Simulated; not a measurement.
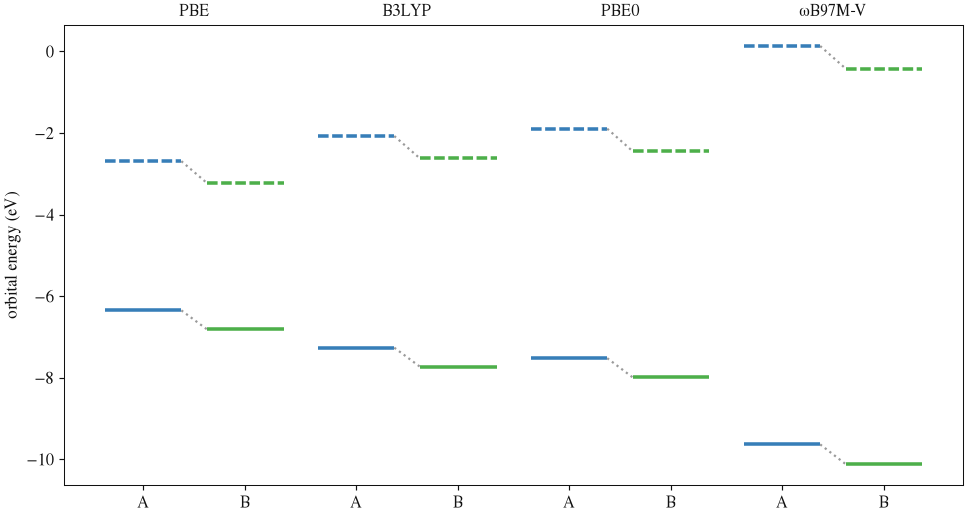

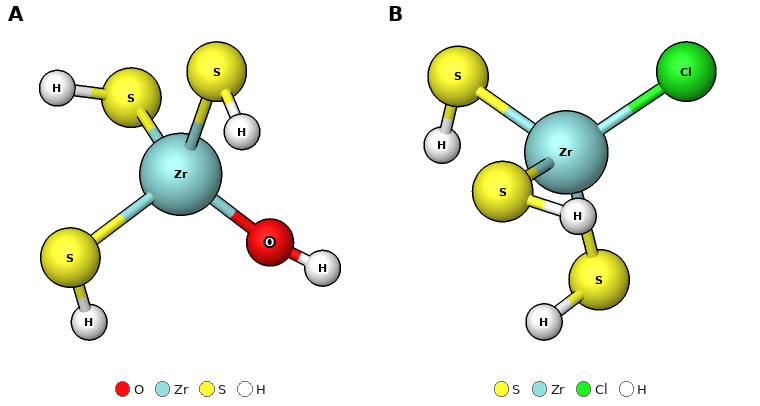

One change: A, ZrH₄S₃O (SMILES [OH][Zr]([SH])([SH])[SH]), becomes B, ZrH₃S₃Cl (SMILES [SH][Zr]([SH])([SH])[Cl]). OH on Zr is replaced by Cl. HOMO (solid) and LUMO (dashed) computed in def2-TZVPP at PBE0-D4/def2-TZVP geometries, both minima by their frequencies, gas phase. Empty levels above zero depend strongly on the basis.

**What does the change do to HOMO and LUMO?**

PBE: the HOMO falls by 0.46 eV, the LUMO falls by 0.53 eV, and the separation goes from 3.66 to 3.59 eV. B3LYP: the HOMO falls by 0.46 eV, the LUMO falls by 0.55 eV, and the separation goes from 5.19 to 5.11 eV. PBE0: the HOMO falls by 0.47 eV, the LUMO falls by 0.55 eV, and the separation goes from 5.63 to 5.55 eV. ωB97M-V: the HOMO falls by 0.48 eV, the LUMO falls by 0.56 eV, and the separation goes from 9.77 to 9.70 eV.

**Do the functionals agree on the effect?**

They agree on the direction for both levels; the HOMO shift lies between −0.48 and −0.46 eV and the LUMO shift between −0.56 and −0.53 eV, while the separations themselves differ by up to 6.1 eV between functionals.

Caveats: core potentials past krypton.
